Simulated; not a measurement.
Single-point calculation of Ru

System: Ru (Im-3m, 1 atom in the cell).
Method: DFT, PBE, PAW with the program's default frozen-core files, scalar-relativistic, no spin polarisation.

Its volume is 0.69 times that of the source entry. It belongs to a series of runs on one base structure; here: volume scaled by 0.689, to set the pressure. Figures and captions count atoms from 1; the log counts them from 0 in places.

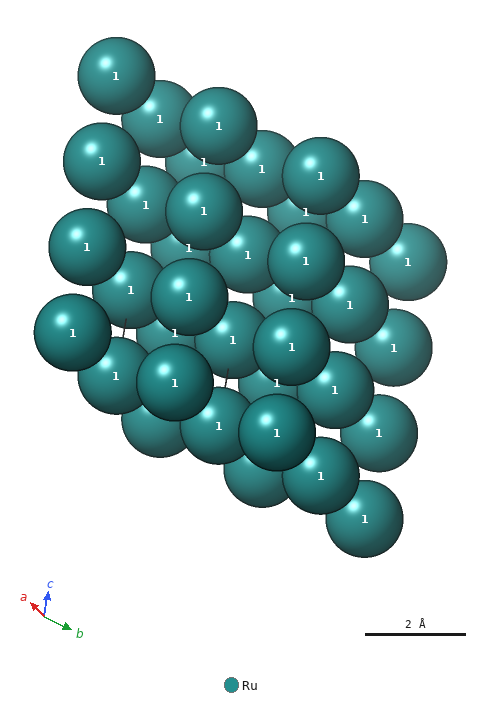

The structure (spheres-only view of the cell of the calculation, repeated 2 × 2 × 3, seen at an oblique angle; atoms are numbered from 1 in the order of the input).

### The input
```yaml
crystal:
  lattice:
    - [-1.3485287064, 1.3485287064, 1.3485287064]
    - [1.3485287064, -1.3485287064, 1.3485287064]
    - [1.3485287064, 1.3485287064, -1.3485287064]
  atoms:
    - { symbol: Ru, position: [0.0, 0.0, 0.0] }
kpoints:
  mp_grid: { grid: [20, 20, 20] }
scf:
  occupations: { method: fermi_dirac, width: 0.05 }
hamiltonian:
  xc: pbe
  pseudopotentials: { kind: paw }
output:
  forces: true
  stress: true
  eigenvalues: true
  write_density: true
  write_potential: true
  elf: true
  volumetric_format: npy
```

Hardware: 1 thread of Intel Xeon (Sapphire Rapids), 64 GiB of memory available, shared host.

Run as:
```bash
dft run input.yaml --threads 1 --pin off --max-ram 3584MiB --backend cpu --events-out ev --progress --plain --runs-dir out
```

### Log
```
Engine: dft, x86_64-unknown-linux-gnu
Pseudopotentials: kind: paw
Pseudopotential: Ru, paw, valence charge 16, recommended cutoff 420 eV (normal), Ru.paw
Functional definition: PBE
  parameter kappa = 0.804
  parameter beta = 0.06672455060314922
  exchange = pbe_x(kappa = kappa, mu = beta*pi^2/3)
  correlation = pbe_c(beta = beta)
Crystal: 1 atoms, lattice volume = 9.809 Å³
Basis set: ecut = 420 eV, 201 PW (Γ), exchange–correlation on 32×32×32 points (8 copies of the dense FFT grid, shifted against one another)
Bands: 12, of which v1, the nominal top of the filled ones, is band 8 counted from 1 (7 counted from 0)
Symmetry: 48 space group operations
Space group: Im-3m (ITA 229), of the structure as read, at distance tolerance 2.1e-5 Å
k-points: 256 of 8000
Non-local potential: Ru, projectors of the file, l = 0: 3, l = 1: 2, l = 2: 2, l = 3: 1
PAW form: soft (Blöchl's): semilocal exchange-correlation on the pseudo side does not see the compensation charge
PAW one-centre angular grid: Ru, 590 points (default); XC on 64 Gauss nodes
Initial density: superposition of atomic densities (neutral atoms: chi_scale 0, normalization atom), corrected by the library's trained network
Initial wavefunctions: pseudopotential atomic-orbital guess
Functional: x = pbe(κ = 0.804, μ = 0.2195149727645171), c = pbe(β = 0.06672455060314922)
SCF iter   1: F=—  HF=-5875.649130 eV  |F-HF|=—  |Δ(HF+E_count)|=         —  Δρ=1.45e-2  dr2=1.38e-2  ethr=1.77e-3  ⟨swp⟩=5.0  Hψ=17504  notcnv=0
preconditioner: auto → none  [metal: Δε(μ)=0.006 eV  Ē_g=15.154 eV  σ=0.050 eV  W_gap=0.03  n_scr=0 (ndim 8)  ℏωp=33.5 eV  f_vac=0.000  D(μ)=1.25/eV (n_scr^D=18)]
SCF iter   2: F=—  HF=-5875.636937 eV  |F-HF|=—  |Δ(HF+E_count)|=   1.22e-2  Δρ=4.51e-3  dr2=6.06e-4  ethr=8.61e-5  ⟨swp⟩=2.9  Hψ=8070  notcnv=0  defer=10
SCF iter   3: F=—  HF=-5875.636265 eV  |F-HF|=—  |Δ(HF+E_count)|=   6.72e-4  Δρ=1.91e-3  dr2=1.08e-4  ethr=3.79e-6  ⟨swp⟩=2.0  Hψ=3316  notcnv=0  defer=10
SCF iter   4: F=—  HF=-5875.636272 eV  |F-HF|=—  |Δ(HF+E_count)|=   6.91e-6  Δρ=1.86e-4  dr2=7.32e-7  ethr=6.73e-7  ⟨swp⟩=2.8  Hψ=5129  notcnv=0  defer=11
SCF iter   5: F=—  HF=-5875.636270 eV  |F-HF|=—  |Δ(HF+E_count)|=   2.17e-6  Δρ=1.87e-5  dr2=2.15e-8  ethr=4.58e-9  ⟨swp⟩=2.8  Hψ=4809  notcnv=0  defer=11
SCF iter   6: F=-5875.636270 eV  HF=-5875.636270 eV  |F-HF|=4.91e-11  |Δ(HF+E_count)|=   7.99e-9  Δρ=1.09e-6  dr2=2.18e-11  ethr=1.34e-10  ⟨swp⟩=5.2  Hψ=16410  notcnv=0
SCF 1 converged in 6 iterations: F = -5875.636270 eV  dr2 = 2.18e-11
  greatest PAW one-centre occupation: 0.999 electrons in one spin orbital (limit 2), on the Ru atom at site 0 (counted from 0), in its partial waves of l = 0
```

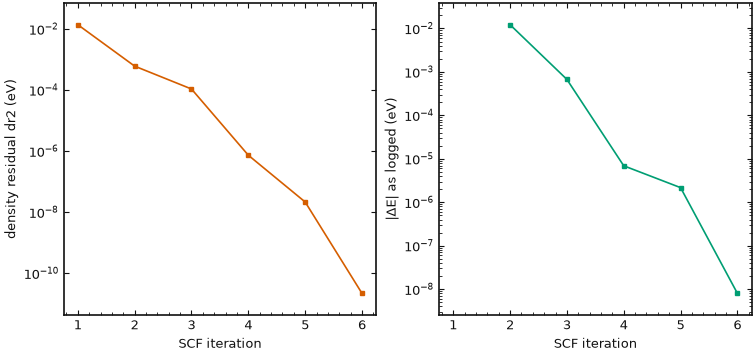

Convergence of the self-consistent field: density residual dr2 and size of the energy change against the SCF iteration. The residual falls at every step.

```
SCF converged after 6 iterations
Free energy (F): -5875.636270 eV
Harris-Foulkes:  -5875.636270 eV  (|F-HF|=4.91e-11)
Internal energy: -5875.625925 eV  (E = F + TS)
E sigma→0 (E₀):  -5875.631097 eV
Entropy (-TS):   -0.010345 eV (-10.345 meV/atom)
Fermi energy:    34.665712 eV
--- Per-component energies (eV) ---
  E_band       = 105.305786
  E_kinetic    = 535.387475
  E_local      = -919.546536  (includes V_loc(G=0)·N_el)
  E_nonlocal   = 349.060666
  E_hartree    = 306.668724
  E_xc         = -196.526667
  E_vxc        = -247.344487  (∫ρ·V_xc dr)
  E_paw        = -3463.636666  (= ΣΔE_a)
  E_vpaw       = -225.588645  (= ΣTr[D̂ρ^β])
  E_aug_tail   = -0.000231  (compensation charges beyond the density's cutoff)
  E_ewald      = -2487.032689
  E_smearing   = -0.010345  (= −TS)
  E_closure    = -0.000000  (closes the sum)
  Σ components = -5875.636270   (vs F -5875.636270, Δ=0.00e0)
--- Forces (eV/Å), atoms counted from 1 ---
  atom   1  Ru    -0.00000000     0.00000000    -0.00000000
  max |Σ_I F_I| component: 6.16e-32 eV/Å
--- Stress (GPa, compression-positive) ---
      248.358399       0.000000       0.000000
        0.000000     248.358399      -0.000000
       -0.000000       0.000000     248.358399
  P = ⅓ Tr σ = 248.3584 GPa (2483.584 kbar)
--- Band table (eV; the first three rows and the last of 256) ---
  k-point 0: bands = ["-39.6345", "-7.9319", "-7.9319", "-7.9319", "24.7844", "30.0492", "30.0492", "30.0492", "34.3645", "34.3645", "51.2099", "51.2099"]
  k-point 1: bands = ["-39.6180", "-8.0116", "-7.9559", "-7.9328", "24.9476", "29.9580", "30.0425", "30.2047", "34.2217", "34.3663", "51.3371", "51.4739"]
  k-point 2: bands = ["-39.5697", "-8.2406", "-8.0250", "-7.9356", "25.4024", "29.7016", "30.0176", "30.6654", "33.8913", "34.3771", "51.6719", "52.2386"]
  k-point 255: bands = ["-38.4450", "-9.9329", "-9.9329", "-9.9329", "24.2486", "24.2486", "37.8310", "37.8310", "37.8310", "46.5509", "46.5509", "46.5509"]
```

### File rho_z.tsv
```
# z_ang	rho[e/angstrom^3]
# format = dft-planar-average/11
# lattice	-1.348528706	1.348528706	1.348528706
# lattice	1.348528706	-1.348528706	1.348528706
# lattice	1.348528706	1.348528706	-1.348528706
# sites	1
# site	44	0.000000000	0.000000000	0.000000000
0.000000	2.753375e0
0.145983	2.665151e0
0.291965	2.410032e0
0.437948	2.023107e0
0.583930	1.576171e0
0.729913	1.160984e0
0.875895	8.504967e-1
1.021878	6.751398e-1
1.167860	6.219890e-1
1.313843	6.751398e-1
1.459825	8.504967e-1
1.605808	1.160984e0
1.751790	1.576171e0
1.897773	2.023107e0
2.043755	2.410032e0
2.189738	2.665151e0
```

### File v_z.tsv
```
# z_ang	v_es[eV]	v_tot[eV]
# format = dft-planar-average/11
# xc	pbe
# density_cutoff_ev	1680
# datasets	Ru=:simpson_from_first_knot:soft
# lattice	-1.348528706	1.348528706	1.348528706
# lattice	1.348528706	-1.348528706	1.348528706
# lattice	1.348528706	1.348528706	-1.348528706
# sites	1
# site	44	0.000000000	0.000000000	0.000000000
0.000000	-2.014034e0	-2.023775e1
0.145983	-9.629511e-1	-1.904856e1
0.291965	2.039681e0	-1.562460e1
0.437948	6.579595e0	-1.039747e1
0.583930	1.204007e1	-4.048568e0
0.729913	1.763463e1	2.515469e0
0.875895	2.246098e1	8.233408e0
1.021878	2.569357e1	1.212855e1
1.167860	2.682749e1	1.351847e1
1.313843	2.569357e1	1.212855e1
1.459825	2.246098e1	8.233408e0
1.605808	1.763463e1	2.515469e0
1.751790	1.204007e1	-4.048568e0
1.897773	6.579595e0	-1.039747e1
2.043755	2.039681e0	-1.562460e1
2.189738	-9.629511e-1	-1.904856e1
```

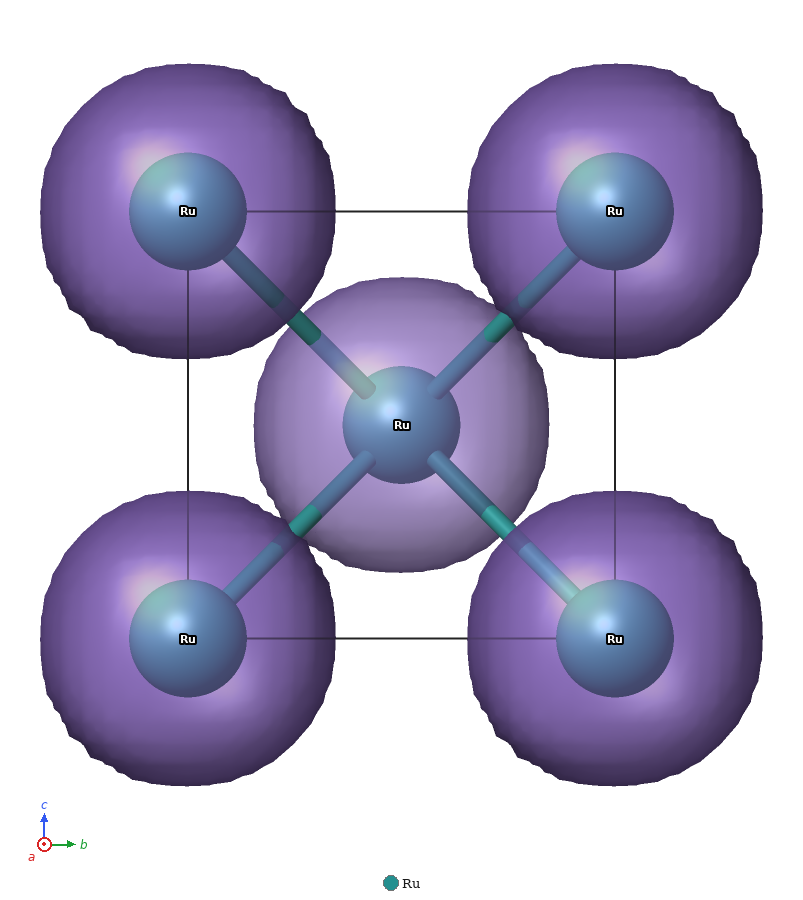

Isosurface of the valence charge density (pseudo) at 1 e/Å³ (purple), seen along the a axis. Sticks mark near contacts. The outline is the cell set on symmetry axes. At this value the density breaks into separate islands; it holds about 75 % of the electrons treated as valence (semicore included). It is pinched off along the Ru–Ru (2.34 Å) contacts. On the grid the lowest density along these lines, outside the cores, is 0.74 e/Å³ (Ru–Ru, 2.34 Å). Core electrons are frozen (PAW), so the fields are smoothed inside the atomic spheres.

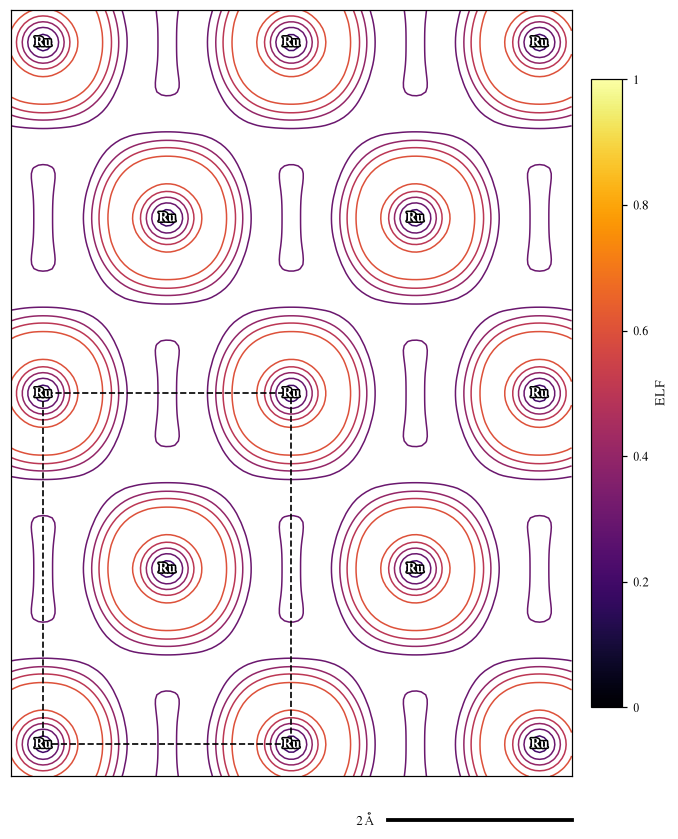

Electron localisation function on the (011) plane of the conventional cell. Atoms in the plane: Ru. Ru–Ru (2.34 Å): the ELF is about 0.25 at the midpoint (no shared electron pair). The strong features right at Ru lie inside the PAW spheres (semicore, d or f shells) and say nothing about bonding.

### Results in brief

| quantity | value |
| --- | --- |
| outcome | converged |
| space group (tolerance 0.01 Å) | Im-3m (229) |
| electrons treated | 16 |
| free energy | −5875.6363 eV |
| Fermi energy | 34.666 eV |
| pressure | 248.36 GPa |
| largest force (length of the vector) | under 0.001 eV/Å |
| wall time | 2.8 s |
| peak memory | 0.34 GiB |

### Notes

The cell is under a pressure of 248 GPa at this level, so it is not at its equilibrium volume.
